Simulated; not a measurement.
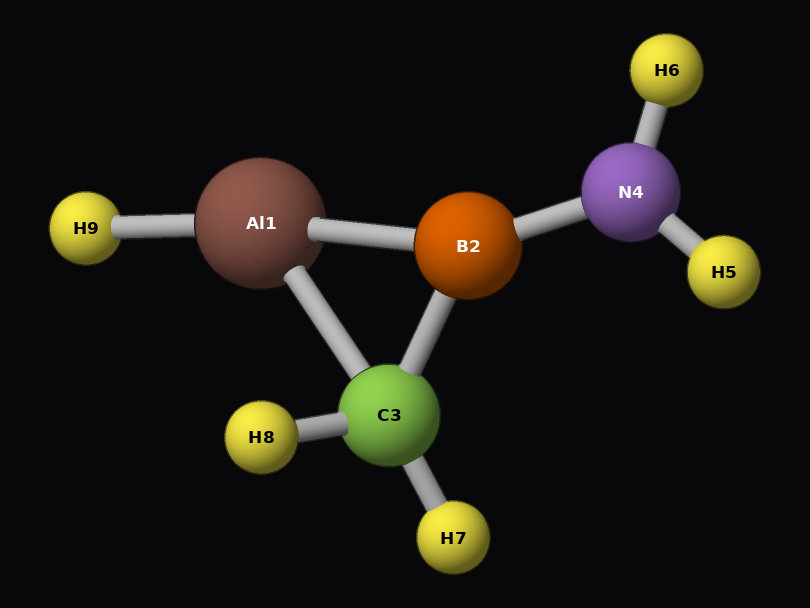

The questions are on Mulliken charges. The computed structure is the end point of a PBE-D4/def2-SVP optimisation. No frequency run is at hand to confirm it as a minimum. Level of theory: RKS PBE-D4/def2-SVP.

List the Mulliken charges.

```json
{"atom": "Al1", "value (e)": "0.20"}
{"atom": "B2", "value (e)": "−0.20"}
{"atom": "C3", "value (e)": "−0.19"}
{"atom": "N4", "value (e)": "−0.04"}
{"atom": "H5", "value (e)": "0.12"}
{"atom": "H6", "value (e)": "0.13"}
{"atom": "H7", "value (e)": "0.03"}
{"atom": "H8", "value (e)": "0.05"}
{"atom": "H9", "value (e)": "−0.11"}
```

Mulliken values depend strongly on the basis set and can even reverse the polarity of a bond.

A run of the calculation behind this (9 atoms in its input) needed 37 s (wall time) on 2 threads of Intel Xeon Platinum 8259CL. The host was shared, and the program was a development build.
